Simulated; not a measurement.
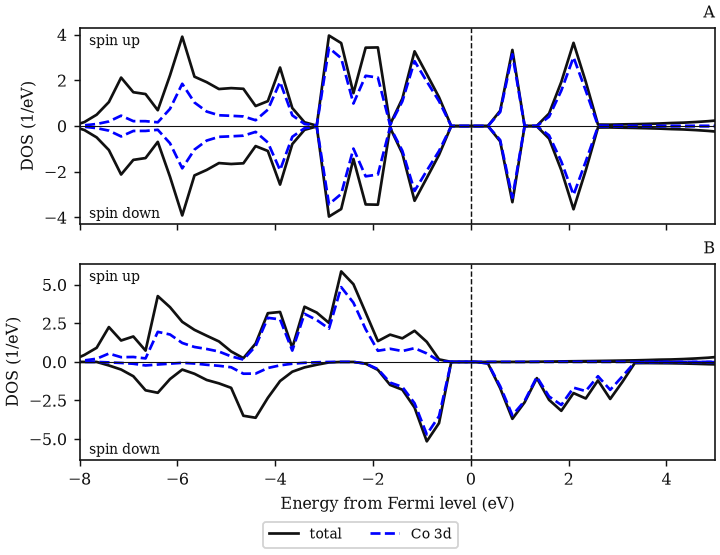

Spin-resolved densities of states of CoO, space group Fm-3m (No. 225), 4 atoms in the cell, in two magnetic states on the same cell (spin down negative; each from its own Fermi level). Computed with an electronic-structure code: DFT with r2SCAN, PAW plane waves, spin-polarised, 7×7×7 k mesh, 500 eV cutoff, Fermi-Dirac smearing of 0.095 eV.

> Which panel is which state: ferromagnetic and antiferromagnetic?

A is antiferromagnetic (net moment 0.0 μB, local moments 5.5 μB in all, gap 1.00 eV); B is ferromagnetic (net moment 6.0 μB, local moments 6.0 μB in all, gap 0.92 eV). Unequal spin channels mark a net moment; equal ones mean that moments cancel or are absent.

> Which of these states is lowest in energy?

The antiferromagnetic one; the ferromagnetic state lies 42 meV an atom higher. Other orders weren't compared here.

The structure was built from a prototype or by substitution, so it need not be a known phase.

Of two timed runs behind this (inputs of 4 atoms), the shorter took 29 s of wall time and the longer 89 s, on one thread (processor not recorded). The program was a development build.
